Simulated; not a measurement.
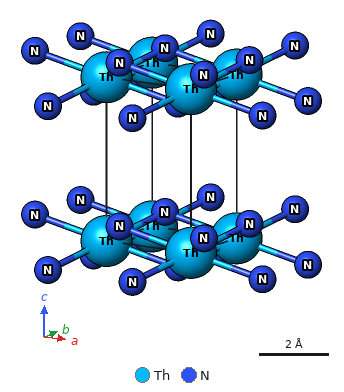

Crystalline ThN$_{2}$ (built on the CdI2 type), before the relaxation. A ball-and-stick model of the cell of the calculation, seen slightly off an axis.

Case: volume × 0.980.

Computed with DFT PBEsol, scalar-relativistic, plane waves, PAW.

The input:
```yaml
crystal:
  lattice:
    - [3.8369539272, 0.0, 0.0]
    - [-1.9184769636, 3.3228995741, 0.0]
    - [0.0, 0.0, 4.7936377025]
  atoms:
    - { symbol: Th, position: [0.0, 0.0, 0.0] }
    - { symbol: "N", position: [0.3333333333, 0.6666666667, 0.1424381325] }
    - { symbol: "N", position: [0.6666666667, 0.3333333333, 0.8575618675] }
basis:
  ecutwfc: 420
  ecutrho_ratio: 4
kpoints:
  mp_grid: { grid: [10, 10, 6] }
hamiltonian:
  xc: pbesol
scf:
  occupations: { method: gaussian, width: 0.05 }
output:
  forces: true
  stress: true
  eigenvalues: true
relax:
  f_tol: 0.01
  max_steps: 40
  cell: { stress_tol: 0.1, fix: [volume] }
```

Launched with:
```bash
dft run input.yaml --threads 4 --pin off --max-ram 4096MiB --backend cpu --events-out ev --progress --plain --runs-dir out
```

### Where does the relaxation end?

After 3 accepted moves (4 points after the start) the energy has fallen by 8.3 meV per cell of the calculation. The largest force component goes from 0.099 to 0.0014 eV/Å. Pressure: 1.51 GPa at the start and −0.60 GPa at the end. At 1 point the geometry stayed and the basis and grid were re-selected for the new cell (energy shift of 0.2 meV per cell of the calculation at most each time). The largest moves relative to the cell, 0.016 Å, are those of N2 and N3. N2 goes along +c. Th stays in place. The drawn cell changes at constant volume: a = b 3.837 → 3.862 Å (+0.7 %), c 4.794 → 4.731 Å (−1.3 %). Some distances before and after: Th1–N2 2.318 → 2.334 Å. The space group stays P-3m1 (No. 164).

Final geometry:

```
CELL_PARAMETERS angstrom
3.86243 0.00000 0.00000
-1.93121 3.34496 0.00000
0.00000 0.00000 4.73062
ATOMIC_POSITIONS crystal
Th 0.00000 0.00000 0.00000
N 0.33333 0.66667 0.14579
N 0.66667 0.33333 0.85421
```

After the run, drawn alike:

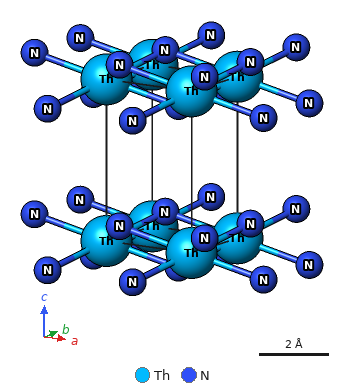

Timing: the PBEsol fixed-volume relaxation behind this (3 atoms in its input) took 7.2 s (wall time) on 4 threads (processor not recorded). The program was a development build.
